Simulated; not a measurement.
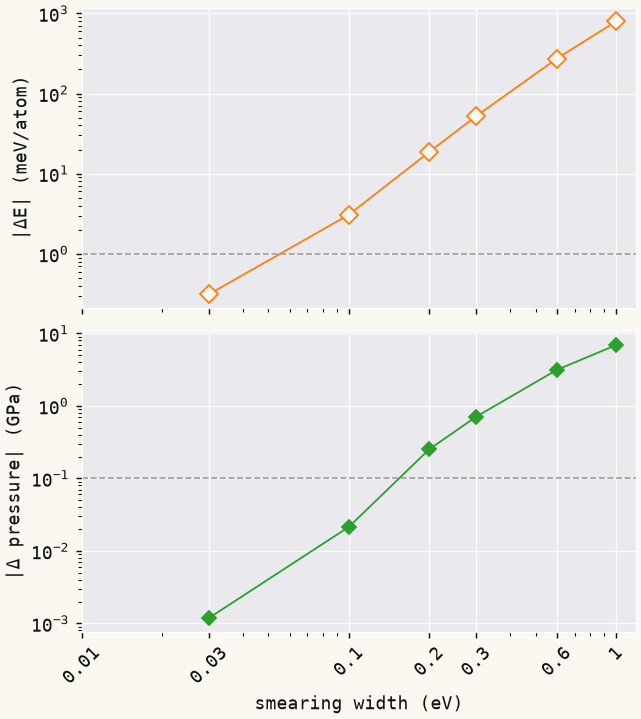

Scan of the smearing width.
- system: Ce (Fm-3m, 1 atom in the cell)
- method: unnamed code, DFT, PBE, plane waves (420 eV) with PAW, scalar-relativistic; 11×11×11 k-mesh, no spin polarisation, Gaussian smearing
ΔE is the free energy less its value at the smallest setting, 0.01 eV.
Dashed lines or grey bands mark the tolerance: 1 meV/atom and 0.1 GPa.
On logarithmic panels, open markers lie below the reference value and filled ones above.

> What is enough for the free energy to 1 meV/atom?

The free energy is within 1 meV/atom of the smallest setting's value from 0.03 eV down. It is off by 800 meV/atom at 1 eV, 52 meV/atom at 0.3 eV and 3.1 meV/atom at 0.1 eV (always below it). The free energy falls with the width because it holds the −TS term of the fractional occupations.

> How does the pressure behave (tolerance 0.1 GPa)?

The pressure is within 0.1 GPa of the smallest setting's value from 0.1 eV down. It is off by 6.9 GPa at 1 eV, 0.71 GPa at 0.3 eV and 0.25 GPa at 0.2 eV (always above it).

Run times: 7 timed runs behind this needed 1.5 to 2.1 s of wall time each (median 1.7 s), on one thread of Intel Xeon Platinum 8259CL (Skylake/Cascade Lake). The hosts were shared, so the times are rough. The program was a development build.
